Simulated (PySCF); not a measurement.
# CH10N2Si2 (SMILES NC[SiH2]N[SiH3]): what the fields show

The calculation's input:

```
{"job": {"kind": "nmr", "xc": "PBE0", "basis": "pcSseg-1"}, "charge": 0, "multiplicity": 1}
N     -2.014456    -0.964577     0.218046
C     -1.882915     0.383447    -0.327059
Si    -0.133870     0.623167    -1.046102
N      0.937758    -0.127464     0.075926
Si     2.663520    -0.065399     0.181809
H     -1.888706    -1.646450    -0.522339
H     -2.943498    -1.105302     0.604547
H     -2.642058     0.611681    -1.089773
H     -2.052334     1.081136     0.495321
H      0.153193     2.052804    -1.207039
H     -0.040599    -0.042403    -2.355598
H      0.463722    -0.623865     0.814976
H      3.066400    -1.208559     1.002478
H      3.199008    -0.147175    -1.176702
H      3.110421     1.186949     0.803940
```

Launched as:

```sh
OMP_NUM_THREADS=1 python probes_run.py task.json out
```

Geometry: GFN2-xTB.

Theory: PBE0/pcSseg-1, SCF density, gas phase, non-relativistic (PySCF).

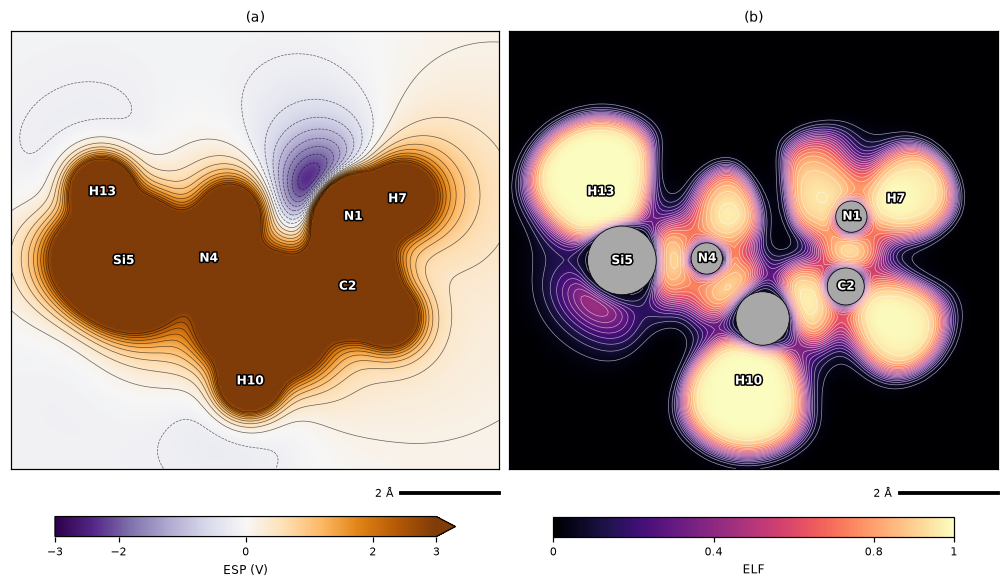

Figure 1. (a) electrostatic potential; (b) ELF on the plane of atoms N4, Si5 and H13. Grey discs cover the atomic cores in the ELF map.

### Read the bonding off the picture.

Atoms in the plane: N, C, Si and H. C–N (1.46 Å): the ELF peaks at about 0.90 between the atoms; a covalent bond. Si–N (1.73 Å): the ELF peaks at about 0.90 between the atoms, as expected for a shared but strongly polarised pair. N–H (1.02 Å): the ELF climbs to about 1 towards the hydrogen, as it does in any bond to H (an ordinary covalent bond to hydrogen). Si–H (1.46 Å): the ELF climbs to about 1 towards the hydrogen. The ELF also peaks beside N1, away from the bonds: lone-pair regions. In this plane, outside the dense part of the molecule, the potential is most negative (−2.3 V) near N1.

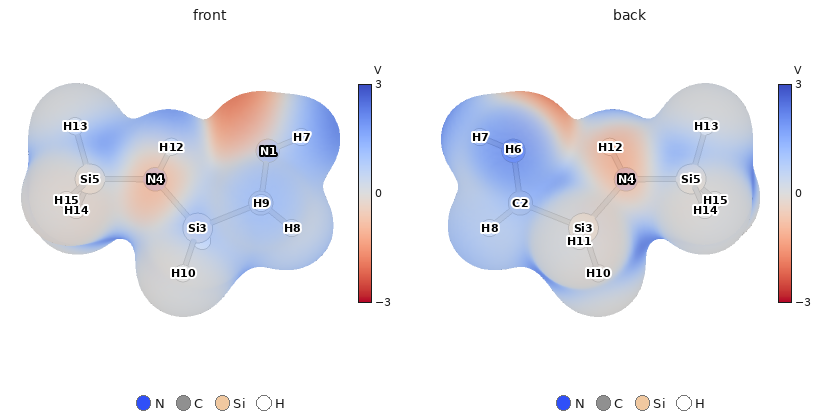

Figure 2. The molecular electrostatic potential painted on the density surface at 0.004 e/bohr³, seen from the front and from behind; red is negative and blue positive.

### Describe the electrostatic potential map.

The most negative region (about −1.7 V) lies over N1, the most positive (about +2.0 V) over Si3, Si5 and H7. N1 is a likely acceptor of a hydrogen bond.

Time and hardware: a run of the PBE0/pcSseg-1 NMR shielding calculation behind this (15 atoms in its input) took 16 s of wall time on one thread of Intel Xeon 6975P-C, with a peak memory of 0.71 GiB. The host was shared with other jobs, which can slow a run.
